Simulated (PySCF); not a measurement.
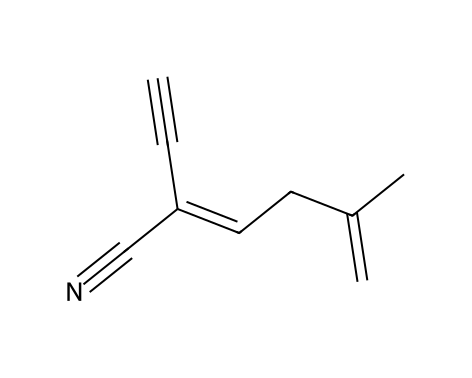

The drawing above gives the connectivity. The computed structure is the end point of a PBE0-D3(BJ)/def2-SVP optimisation. No frequency run is at hand to confirm it as a minimum.

Describe the 3D structure.

It has 19 atoms: 9 carbon, 9 hydrogen and 1 nitrogen (C9H9N). SMILES: `C#C/C(C#N)=C\CC(=C)C`. It has no ring. Among its groups: nitrile, alkene, alkyne. The point group is C1. Coordination: 3 C linear; 4 C trigonal planar; 2 C tetrahedral.

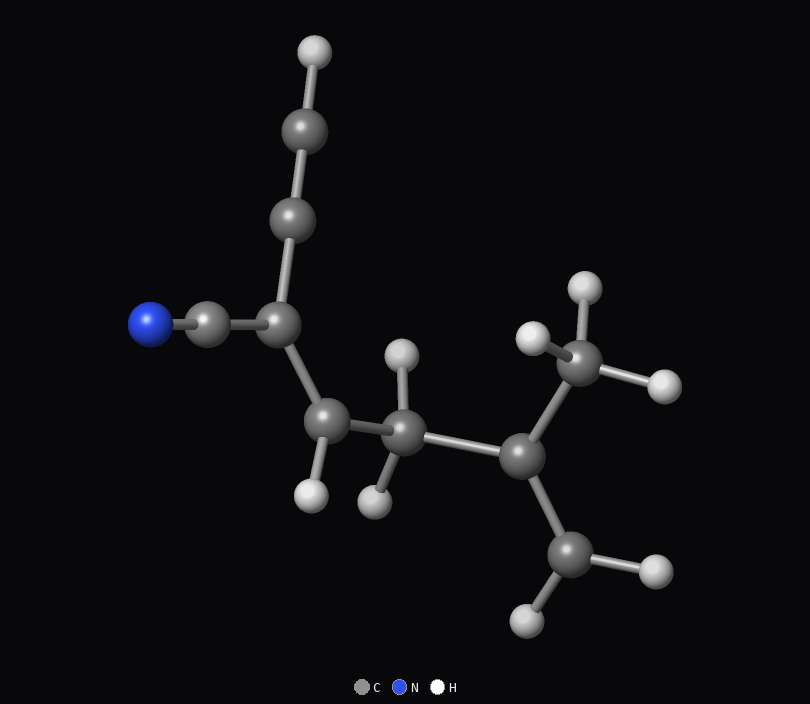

The PBE0-D3(BJ)/def2-SVP geometry optimisation behind this (19 atoms in its input) took 3 min (wall time) on one thread (processor not recorded).
